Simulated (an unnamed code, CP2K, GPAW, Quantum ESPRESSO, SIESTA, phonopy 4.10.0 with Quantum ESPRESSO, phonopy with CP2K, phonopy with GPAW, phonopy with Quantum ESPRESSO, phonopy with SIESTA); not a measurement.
# ScB3 (Pm-3m): frozen phonons in the unit cell

Aim: the zone-centre modes of ScB3 (Pm-3m) from the forces on displaced atoms, in more than one program.

Calculated with Quantum ESPRESSO 7.5; DFT PBE, plane waves, GBRV ultrasoft pseudopotentials (first level).

The structure was built from a prototype and need not be the compound's stable phase.

## 1. Starting point

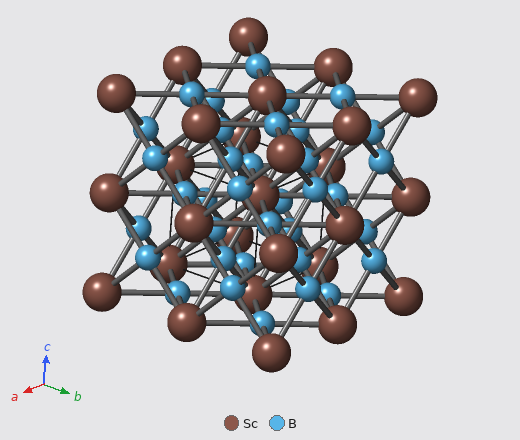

Start, viewed from a free direction; scandium brown, boron blue. 2×2×2 cells are drawn. Some periodic images of atoms are drawn too.

Structure file:

```cif
data_structure
_symmetry_space_group_name_H-M 'Pm-3m'
_symmetry_Int_Tables_number 221
_cell_length_a 3.6443
_cell_length_b 3.6443
_cell_length_c 3.6443
_cell_angle_alpha 90.000
_cell_angle_beta 90.000
_cell_angle_gamma 90.000
_cell_volume 48.40
loop_
_atom_site_label
_atom_site_type_symbol
_atom_site_symmetry_multiplicity
_atom_site_Wyckoff_symbol
_atom_site_fract_x
_atom_site_fract_y
_atom_site_fract_z
_atom_site_occupancy
Sc1 Sc 1 a 0.00000 0.00000 0.00000 1
B1 B 3 c 0.00000 0.50000 0.50000 1
```

## 2. A first look

A cheap run with smearing and empty bands tells whether the crystal has a gap, which sets the smearing width and the k meshes later on.

This step: DFT PBE, scalar-relativistic, plane waves, PAW; PAW set soft_1 (unnamed code).

The input, input.yaml:

```yaml
crystal:
  lattice:
    - [3.64433, 0.0, 0.0]
    - [0.0, 3.64433, 0.0]
    - [0.0, 0.0, 3.64433]
  atoms:
    - { symbol: Sc, position: [0.0, 0.0, 0.0] }
    - { symbol: B, position: [0.0, 0.5, 0.5] }
    - { symbol: B, position: [0.5, 0.0, 0.5] }
    - { symbol: B, position: [0.5, 0.5, 0.0] }
kpoints:
  mp_grid: { grid: [6, 6, 6] }
hamiltonian:
  xc: pbe
  pseudopotentials: { kind: paw, paw: { folder: soft_1 } }
scf:
  occupations: { method: gaussian, width: 0.1 }
output:
  forces: true
  stress: true
  eigenvalues: true
```

On the command line:

```
$ dft run input.yaml --threads 4 --pin off --max-ram 9216MiB --backend cpu --events-out ev --progress --plain --runs-dir out
```

Numbers of over 12 decimals in the logs are rounded to 6 here.

What it wrote:

```text
Engine: dft, aarch64-unknown-linux-gnu
Pseudopotentials: kind: paw
Pseudopotential: Sc, paw, valence charge 11, recommended cutoff 420 eV (normal), soft_1/Sc.paw
Pseudopotential: B, paw, valence charge 3, recommended cutoff 420 eV (normal), soft_1/B.paw
Functional definition: PBE
  parameter kappa = 0.804
  parameter beta = 0.066725
  exchange = pbe_x(kappa = kappa, mu = beta*pi^2/3)
  correlation = pbe_c(beta = beta)
Crystal: 4 atoms, lattice volume = 48.401 Å³
Basis set: ecut = 420 eV, 949 PW (Γ), exchange–correlation on 50×50×50 points (8 copies of the dense FFT grid, shifted against one another)
Bands: 14, of which v1, the nominal top of the filled ones, is band 10 counted from 1 (9 counted from 0)
Symmetry: 48 space group operations
Space group: Pm-3m (ITA 221), of the structure as read, at distance tolerance 3.6e-5 Å
k-points: 20 of 216
Non-local potential: Sc, projectors of the file, l = 0: 3, l = 1: 2, l = 2: 3, l = 3: 1
[...]
E_smearing   = -0.003693  (= −TS)
  E_closure    = 0.000000  (closes the sum)
  Σ components = -2600.144363   (vs F -2600.144363, Δ=0.00e0)
--- Forces (eV/Å), atoms counted from 1 ---
  atom   1  Sc    -0.00000000    -0.00000000     0.00000000
  atom   2  B      0.00000000     0.00000000     0.00000000
  atom   3  B      0.00000000    -0.00000000     0.00000000
  atom   4  B      0.00000000     0.00000000     0.00000000
  max |Σ_I F_I| component: 2.96e-30 eV/Å
--- Stress (GPa, compression-positive) ---
      -26.037193       0.000000       0.000000
        0.000000     -26.037193       0.000000
        0.000000       0.000000     -26.037193
  P = ⅓ Tr σ = -26.0372 GPa (-260.372 kbar)
--- Band table (eV; the first three rows and the last of 20) ---
  k-point 0: bands = [... 6 lower, 5.5995, 6.5393, 6.5393, 6.5393, 11.6632, 11.6632, 11.6632, 12.0478]
  k-point 1: bands = [... 6 lower, 5.8170, 6.5775, 6.5775, 7.9293, 10.5956, 10.5956, 10.7054, 11.7101]
  k-point 2: bands = [... 6 lower, 6.4602, 6.6290, 6.6290, 9.0115, 9.6526, 9.9726, 9.9726, 11.8070]
  k-point 19: bands = [... 6 lower, 3.0746, 4.0536, 5.6720, 5.6720, 5.6720, 12.7238, 12.7238, 14.0948]
[key lines of the parts left out:]
SCF converged after 7 iterations
Free energy (F): -2600.144363 eV
Fermi energy:    8.672499 eV
```

The job ended after 0.99 s (4 threads of Arm Neoverse V1, shared host; peak memory 0.3 GiB; 1.8 s of CPU time).

Numbers from this step:

* pressure: -26.04 GPa
* volume per atom: 12.10 Å³
* gap on the k-mesh: 0 eV

No gap opens on this mesh, so smearing is kept; the start stands at -26 GPa.

## 3. The level's own cell, Quantum ESPRESSO PBE

A level has its own equilibrium cell, which is sought here; levels that aren't relaxed below take the first one's cell. Plane waves with GBRV ultrasoft potentials: the basis doesn't move with the atoms and converges with the cutoff.

This step: DFT PBE, plane waves, GBRV ultrasoft pseudopotentials (Quantum ESPRESSO 7.5).

The input, relax.py:

```python
import os
import numpy as np
from ase.io import read, write
from ase.calculators.espresso import Espresso, EspressoProfile
from ase.constraints import FixSymmetry
from ase.optimize import BFGS
from ase.filters import FrechetCellFilter

def calculator(label):
    return Espresso(profile=EspressoProfile(command='mpirun -n 4 pw.x -nk 4', pseudo_dir=os.path.abspath('pseudo')), directory=label,
                    pseudopotentials={'Sc': 'Sc.upf', 'B': 'B.upf'}, kpts=(12, 12, 12),
                    input_data=dict(ecutwfc=54.0, ecutrho=324.0, occupations='smearing', smearing='fd', degauss=0.00735, conv_thr=1e-10,
                                    mixing_beta=0.7, electron_maxstep=200, tprnfor=True, tstress=True))

atoms = read('POSCAR')
atoms.set_constraint(FixSymmetry(atoms, symprec=1e-3))
atoms.calc = calculator('relax')
opt = BFGS(FrechetCellFilter(atoms), trajectory='relax.traj')
if not opt.run(fmax=0.002, steps=80):
    raise RuntimeError('relaxation not converged')
print('cell', atoms.cell.cellpar().round(4), 'volume per atom', round(atoms.get_volume() / len(atoms), 4))
```

The input, POSCAR:

```
Sc B 
 1.0000000000000000
     3.6443300000000001    0.0000000000000000    0.0000000000000000
     0.0000000000000000    3.6443300000000001    0.0000000000000000
     0.0000000000000000    0.0000000000000000    3.6443300000000001
 Sc  B  
   1   3
Direct
  0.0000000000000000  0.0000000000000000  0.0000000000000000
  0.0000000000000000  0.5000000000000000  0.5000000000000000
  0.5000000000000000  0.0000000000000000  0.5000000000000000
  0.5000000000000000  0.5000000000000000  0.0000000000000000
```

On the command line:

```
$ python relax.py
```

What it wrote:

```text
[clock times left out]
Step          Energy          fmax
BFGS:    0    -1540.869256        2.006215
BFGS:    1    -1541.036885        1.904323
BFGS:    2    -1541.921246        0.988875
BFGS:    3    -1542.113497        0.419372
BFGS:    4    -1542.146839        0.051197
BFGS:    5    -1542.147243        0.001978
cell [ 3.3177  3.3177  3.3177 90.     90.     90.    ] volume per atom 9.1297
```

Step by step:

```tsv
step	energy less that of the first step (eV)	volume (Å³)
1	0.0000	48.40
2	-0.1676	47.37
3	-1.0520	40.77
4	-1.2442	35.09
5	-1.2776	36.70
6	-1.2780	36.52
```

```tsv
conventional cell, symmetrised	before	after	change
a (Å)	3.644	3.318	-9.0 %
b (Å)	3.644	3.318	-9.0 %
c (Å)	3.644	3.318	-9.0 %
volume (Å³/atom)	12.10	9.13	-24.5 %
```

Final coordinates:

```
Sc B
1.0
     3.31772    0.00000    0.00000
     0.00000    3.31772    0.00000
     0.00000    0.00000    3.31772
Sc B
1 3
Cartesian
  0.0000 0.0000 0.0000
  0.0000 1.6589 1.6589
  1.6589 0.0000 1.6589
  1.6589 1.6589 0.0000
```

Numbers from this step:

```
volume per atom : 9.130 Å³
```

The cutoff is raised for this step, since the stress converges more slowly than the forces and a low one would shrink the cell.

## 4. Forces on displaced atoms, Quantum ESPRESSO PBE (own cell)

At the zone centre all cells move alike, so single atoms of the unit cell are moved, by 0.02 Å along the few directions that symmetry leaves unlike.

The input, forces.py:

```python
import os
import numpy as np
from ase.io import read, write
from ase.calculators.espresso import Espresso, EspressoProfile
from glob import glob

def calculator(label):
    return Espresso(profile=EspressoProfile(command='mpirun -n 4 pw.x -nk 4', pseudo_dir=os.path.abspath('pseudo')), directory=label,
                    pseudopotentials={'Sc': 'Sc.upf', 'B': 'B.upf'}, kpts=(12, 12, 12),
                    input_data=dict(ecutwfc=40.0, ecutrho=240.0, occupations='smearing', smearing='fd', degauss=0.00735, conv_thr=1e-10,
                                    mixing_beta=0.7, electron_maxstep=200, tprnfor=True, tstress=False))

forces = []
for name in sorted(glob('POSCAR-*')):
    atoms = read(name, format='vasp')
    atoms.calc = calculator(name.replace('POSCAR', 'disp'))
    forces.append(atoms.get_forces())
    print(name, 'energy', round(atoms.get_potential_energy(), 6), 'eV  largest force', round(float(abs(forces[-1]).max()), 5), 'eV/A', flush=True)
np.save('forces.npy', np.array(forces))
```

The input, POSCAR:

```
Sc B 
 1.0000000000000000
     3.3177184999999985    0.0000000000000000    0.0000000000000000
     0.0000000000000000    3.3177184999999985    0.0000000000000000
     0.0000000000000000    0.0000000000000000    3.3177184999999985
 Sc  B  
   1   3
Direct
  0.0000000000000000  0.0000000000000000  0.0000000000000000
  0.0000000000000000  0.4999999999999999  0.4999999999999999
  0.4999999999999999  0.0000000000000000  0.4999999999999999
  0.4999999999999999  0.4999999999999999  0.0000000000000000
```

The input, displace.py:

```python
import phonopy
from phonopy.interface.calculator import read_crystal_structure, write_supercells_with_displacements

cell, info = read_crystal_structure('POSCAR', interface_mode='vasp')
ph = phonopy.Phonopy(cell, supercell_matrix=[1, 1, 1], primitive_matrix='P')
ph.generate_displacements(distance=0.02)
write_supercells_with_displacements('vasp', ph.supercell, ph.supercells_with_displacements)
ph.save('phonopy_disp.yaml')
print(len(ph.supercells_with_displacements), 'displaced supercells of', len(ph.supercell), 'atoms')
```

On the command line:

```
$ python displace.py
$ python forces.py
```

What it wrote:

```text
POSCAR-001 energy -1542.133769 eV  largest force 0.46264 eV/A
POSCAR-002 energy -1542.138244 eV  largest force 0.15357 eV/A
```

Hardware: 4 MPI ranks.

The largest force components lie between 0.15 and 0.46 eV/Å. The forces are taken at 40 Ry, well under the cutoff of the relaxation, so they carry a larger basis error.

## 5. From forces to phonons, Quantum ESPRESSO PBE (own cell)

Forces over shifts give the constants, symmetry fills in the rest, and the drift of the forces is removed so that the acoustic modes vanish at Γ.

The input, phonons.py:

```python
import numpy as np
import phonopy

ph = phonopy.load('phonopy_disp.yaml', produce_fc=False, is_nac=False)
f = np.load('forces.npy')
ph.forces = f - f.mean(axis=1, keepdims=True)
ph.produce_force_constants()
ph.symmetrize_force_constants()
ph.run_qpoints([[0, 0, 0]])
print('THz', np.round(ph.qpoints.frequencies[0], 3))
ph.set_irreps([0, 0, 0], degeneracy_tolerance=0.05)
ph.show_irreps()
```

On the command line:

```
$ python phonons.py
```

What it wrote:

```text
THz [-12.394 -12.394 -12.394  -0.     -0.      0.     11.281  11.281  11.281
  18.411  18.411  18.411]

-------------------------------
  Irreducible representations
-------------------------------
q-point: [0. 0. 0.]
Point group: m-3m
Point group at q-point: m-3m

Original rotation matrices:

     1         2         3         4         5         6
 --------  --------  --------  --------  --------  --------
  1  0  0  -1  0  0   0 -1  0   0  1  0  -1  0  0   1  0  0
  0  1  0   0 -1  0   1  0  0  -1  0  0   0 -1  0   0  1  0
  0  0  1   0  0 -1   0  0  1   0  0 -1   0  0  1   0  0 -1

     7         8         9        10        11        12
 --------  --------  --------  --------  --------  --------
  0  1  0   0 -1  0   1  0  0  -1  0  0   0 -1  0   0  1  0
 -1  0  0   1  0  0   0 -1  0   0  1  0  -1  0  0   1  0  0
  0  0  1   0  0 -1   0  0 -1   0  0  1   0  0 -1   0  0  1

    13        14        15        16        17        18
 --------  --------  --------  --------  --------  --------
 -1  0  0   1  0  0   0  1  0   0 -1  0   0  0  1   0  0 -1
  0  1  0   0 -1  0   1  0  0  -1  0  0   1  0  0  -1  0  0
  0  0 -1   0  0  1   0  0 -1   0  0  1   0  1  0   0 -1  0

    19        20        21        22        23        24
 --------  --------  --------  --------  --------  --------
  0  0  1   0  0 -1   0  0  1   0  0 -1   0  0  1   0  0 -1
  0 -1  0   0  1  0  -1  0  0   1  0  0   0  1  0   0 -1  0
  1  0  0  -1  0  0   0 -1  0   0  1  0  -1  0  0   1  0  0

    25        26        27        28        29        30
 --------  --------  --------  --------  --------  --------
  0  0 -1   0  0  1   0  0 -1   0  0  1   0  0 -1   0  0  1
  1  0  0  -1  0  0   0 -1  0   0  1  0  -1  0  0   1  0  0
  0 -1  0   0  1  0  -1  0  0   1  0  0   0  1  0   0 -1  0

    31        32        33        34        35        36
 --------  --------  --------  --------  --------  --------
  0  0 -1   0  0  1   0  1  0   0 -1  0   1  0  0  -1  0  0
[...]
37        38        39        40        41        42
 --------  --------  --------  --------  --------  --------
[...]
43        44        45        46        47        48
 --------  --------  --------  --------  --------  --------
[...]
Transformation matrix:

 1.000  0.000  0.000
 0.000  1.000  0.000
 0.000  0.000  1.000

Rotation matrices after transformation matrix:

     E         i        C4        S4       C4^2       sgh
 --------  --------  --------  --------  --------  --------
[...]
C4        S4       C4^2       sgh       C2        sgd
 --------  --------  --------  --------  --------  --------
[...]
C4^2       sgh       C2        sgd       C3        S6
 --------  --------  --------  --------  --------  --------
[...]
C2        sgd       C3        S6        C4        S4
 --------  --------  --------  --------  --------  --------
[...]
C3        S6        C2        sgd       C3        S6
 --------  --------  --------  --------  --------  --------
[...]
C4        S4        C3        S6        C4        S4
 --------  --------  --------  --------  --------  --------
[...]
0  1  0   0 -1  0   0  0  1   0  0 -1   0  0  1   0  0 -1
  1  0  0  -1  0  0   1  0  0  -1  0  0   0 -1  0   0  1  0

    C3        S6        C2        sgd       C3        S6
 --------  --------  --------  --------  --------  --------
  0 -1  0   0  1  0  -1  0  0   1  0  0   0 -1  0   0  1  0
  0  0  1   0  0 -1   0  0  1   0  0 -1   0  0 -1   0  0  1
 -1  0  0   1  0  0   0  1  0   0 -1  0   1  0  0  -1  0  0

    C2        sgd       C3        S6        C4        S4
 --------  --------  --------  --------  --------  --------
 -1  0  0   1  0  0   0  1  0   0 -1  0   1  0  0  -1  0  0
  0  0 -1   0  0  1   0  0 -1   0  0  1   0  0 -1   0  0  1
  0 -1  0   0  1  0  -1  0  0   1  0  0   0  1  0   0 -1  0

Character table:

  1 ( -12.394): T1u
    ( 3,   0.0) ( 3, 180.0) ( 1,   0.0) ( 1, 180.0) ( 1, 180.0) ( 1,   0.0)
    ( 1,   0.0) ( 1, 180.0) ( 1, 180.0) ( 1,   0.0) ( 1, 180.0) ( 1,   0.0)
    ( 1, 180.0) ( 1,   0.0) ( 1, 180.0) ( 1,   0.0) ( 0,   0.0) ( 0,   0.0)
    ( 1, 180.0) ( 1,   0.0) ( 0,   0.0) ( 0,   0.0) ( 1,   0.0) ( 1, 180.0)
    ( 0,   0.0) ( 0,   0.0) ( 1, 180.0) ( 1,   0.0) ( 0,   0.0) ( 0,   0.0)
    ( 1,   0.0) ( 1, 180.0) ( 0,   0.0) ( 0,   0.0) ( 1,   0.0) ( 1, 180.0)
    ( 0,   0.0) ( 0,   0.0) ( 1, 180.0) ( 1,   0.0) ( 0,   0.0) ( 0,   0.0)
    ( 1, 180.0) ( 1,   0.0) ( 0,   0.0) ( 0,   0.0) ( 1,   0.0) ( 1, 180.0)

  4 (  -0.000): T1u
    ( 3,   0.0) ( 3, 180.0) ( 1,   0.0) ( 1, 180.0) ( 1, 180.0) ( 1,   0.0)
    ( 1,   0.0) ( 1, 180.0) ( 1, 180.0) ( 1,   0.0) ( 1, 180.0) ( 1,   0.0)
    ( 1, 180.0) ( 1,   0.0) ( 1, 180.0) ( 1,   0.0) ( 0,   0.0) ( 0,   0.0)
    ( 1, 180.0) ( 1,   0.0) ( 0,   0.0) ( 0,   0.0) ( 1,   0.0) ( 1, 180.0)
    ( 0,   0.0) ( 0,   0.0) ( 1, 180.0) ( 1,   0.0) ( 0,   0.0) ( 0,   0.0)
    ( 1,   0.0) ( 1, 180.0) ( 0,   0.0) ( 0,   0.0) ( 1,   0.0) ( 1, 180.0)
    ( 0,   0.0) ( 0,   0.0) ( 1, 180.0) ( 1,   0.0) ( 0,   0.0) ( 0,   0.0)
    ( 1, 180.0) ( 1,   0.0) ( 0,   0.0) ( 0,   0.0) ( 1,   0.0) ( 1, 180.0)

  7 (  11.281): T2u
[...]
10 (  18.411): T1u
    ( 3,   0.0) ( 3, 180.0) ( 1,   0.0) ( 1, 180.0) ( 1, 180.0) ( 1,   0.0)
    ( 1,   0.0) ( 1, 180.0) ( 1, 180.0) ( 1,   0.0) ( 1, 180.0) ( 1,   0.0)
    ( 1, 180.0) ( 1,   0.0) ( 1, 180.0) ( 1,   0.0) ( 0,   0.0) ( 0,   0.0)
    ( 1, 180.0) ( 1,   0.0) ( 0,   0.0) ( 0,   0.0) ( 1,   0.0) ( 1, 180.0)
    ( 0,   0.0) ( 0,   0.0) ( 1, 180.0) ( 1,   0.0) ( 0,   0.0) ( 0,   0.0)
    ( 1,   0.0) ( 1, 180.0) ( 0,   0.0) ( 0,   0.0) ( 1,   0.0) ( 1, 180.0)
    ( 0,   0.0) ( 0,   0.0) ( 1, 180.0) ( 1,   0.0) ( 0,   0.0) ( 0,   0.0)
    ( 1, 180.0) ( 1,   0.0) ( 0,   0.0) ( 0,   0.0) ( 1,   0.0) ( 1, 180.0)
```

Numbers from this step:

| Property | Result |
| --- | --- |
| highest optical zone-centre mode (no LO-TO term) | 614.1 cm⁻¹ |
| lowest optical zone-centre mode | -413.4 cm⁻¹ |

No LO-TO term; unit eigenvectors of the mass-weighted matrix. Modes at Γ, with each element's share of the kinetic energy (negative means imaginary):

```tsv
mode	frequency (cm⁻¹)	symmetry	Sc %	B %
1	-413.4	T1u	3	97
2	-413.4	T1u	3	97
3	-413.4	T1u	3	97
4	0.0	T1u	58	42
5	0.0	T1u	58	42
6	0.0	T1u	58	42
7	376.3	T2u	0	100
8	376.3	T2u	0	100
9	376.3	T2u	0	100
10	614.1	T1u	39	61
11	614.1	T1u	39	61
12	614.1	T1u	39	61
```

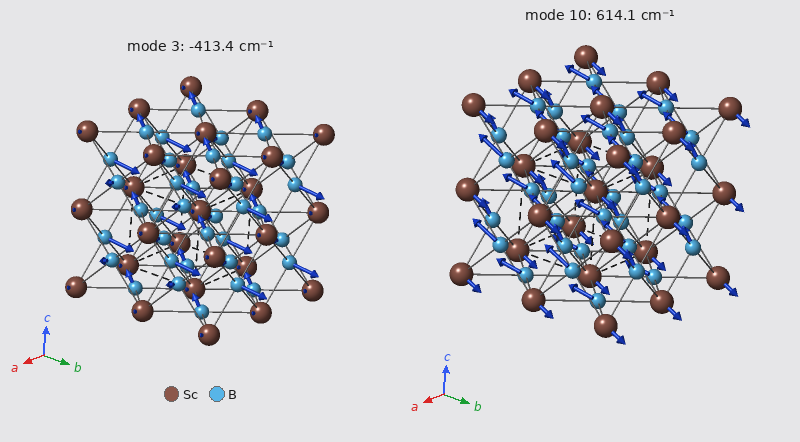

Displacement patterns of modes 3 and 10 at Γ; arrows are exaggerated. 2×2×2 cells are drawn. Some periodic images of atoms are drawn too.

The lowest optical mode at Γ is imaginary, 413i cm⁻¹.

## 6. The level's own cell, GPAW PBE

A level has its own equilibrium cell, which is sought here; levels that aren't relaxed below take the first one's cell. Plane waves don't move with the atoms and converge with the cutoff; the PAW setups add fixed atomic parts.

This step: DFT PBE, scalar-relativistic, plane waves, GPAW PAW setups (GPAW 26.7.0).

The input, relax.py:

```python
import os
import numpy as np
from ase.io import read, write
from gpaw import GPAW, PW, FermiDirac
from ase.constraints import FixSymmetry
from ase.optimize import BFGS
from ase.filters import FrechetCellFilter

def calculator(label):
    return GPAW(mode=PW(850), xc='PBE', kpts={'size': (12, 12, 12), 'gamma': True}, occupations=FermiDirac(0.1),
                convergence={'forces': 1e-4, 'density': 1e-7}, maxiter=200, txt=label + '.txt')

atoms = read('POSCAR')
atoms.set_constraint(FixSymmetry(atoms, symprec=1e-3))
atoms.calc = calculator('relax')
opt = BFGS(FrechetCellFilter(atoms), trajectory='relax.traj')
if not opt.run(fmax=0.002, steps=80):
    raise RuntimeError('relaxation not converged')
print('cell', atoms.cell.cellpar().round(4), 'volume per atom', round(atoms.get_volume() / len(atoms), 4))
```

POSCAR is that of step 4.

On the command line:

```
$ mpirun -n 4 gpaw python relax.py
```

What it wrote:

```text
[clock times left out]
Step          Energy          fmax
BFGS:    0      -22.671173        0.013112
BFGS:    1      -22.671166        0.011685
BFGS:    2      -22.671150        0.000072
cell [ 3.3163  3.3163  3.3163 90.     90.     90.    ] volume per atom 9.118
cell [ 3.3163  3.3163  3.3163 90.     90.     90.    ] volume per atom 9.118
cell [ 3.3163  3.3163  3.3163 90.     90.     90.    ] volume per atom 9.118
cell [ 3.3163  3.3163  3.3163 90.     90.     90.    ] volume per atom 9.118
```

Little changed from the start: no atom moved by 0.005 Å and no cell edge by 0.1 %.

Worked out from the results:

| Item | Value |
| --- | --- |
| volume per atom | 9.118 Å³ |

Its volume is 0.1 % below that of the first level. The cutoff is raised for this step, since the stress converges more slowly than the forces and a low one would shrink the cell.

## 7. Forces on displaced atoms, GPAW PBE (own cell)

The input, forces.py:

```python
import os
import numpy as np
from ase.io import read, write
from gpaw import GPAW, PW, FermiDirac
from glob import glob
from ase.parallel import parprint, world

def calculator(label):
    return GPAW(mode=PW(650), xc='PBE', kpts={'size': (12, 12, 12), 'gamma': True}, occupations=FermiDirac(0.1),
                convergence={'forces': 1e-4, 'density': 1e-7}, maxiter=200, txt=label + '.txt')

forces = []
for name in sorted(glob('POSCAR-*')):
    atoms = read(name, format='vasp')
    atoms.calc = calculator(name.replace('POSCAR', 'disp'))
    forces.append(atoms.get_forces())
    parprint(name, 'energy', round(atoms.get_potential_energy(), 6), 'eV  largest force', round(float(abs(forces[-1]).max()), 5), 'eV/A', flush=True)
if world.rank == 0:
    np.save('forces.npy', np.array(forces))
```

The input, POSCAR:

```
Sc B 
 1.0000000000000000
     3.3162913000000014    0.0000000000000000    0.0000000000000000
     0.0000000000000000    3.3162913000000014    0.0000000000000000
     0.0000000000000000    0.0000000000000000    3.3162913000000014
 Sc  B  
   1   3
Direct
  0.0000000000000000  0.0000000000000000  0.0000000000000000
  0.0000000000000000  0.5000000000000000  0.5000000000000000
  0.5000000000000000  0.0000000000000000  0.5000000000000000
  0.5000000000000000  0.5000000000000000  0.0000000000000000
```

displace.py is that of step 4.

On the command line:

```
$ python displace.py
$ mpirun -n 4 gpaw python forces.py
```

What it wrote:

```text
POSCAR-001 energy -22.630907 eV  largest force 0.46613 eV/A
POSCAR-002 energy -22.635382 eV  largest force 0.15507 eV/A
```

Worked out from the results:

| Property | Result |
| --- | --- |
| net force left over, by displaced cell | 0, 0 eV/Å |

The largest force components lie between 0.16 and 0.47 eV/Å. The forces are taken at 650 eV, well under the cutoff of the relaxation, so they carry a larger basis error.

(Part 1 of 3 ends here.)

[Host names and launcher messages were left out of these logs when they were recorded.]

[Logs are printed without paths, hosts, clocks, repeated set-up lines and the standing remarks that a program may print on its own settings, such as how far it seeks lower states.]

[Hosts, paths, dates, database ids (printed as entryN), source tags and the programs' standing remarks are cut or masked in the printed files.]
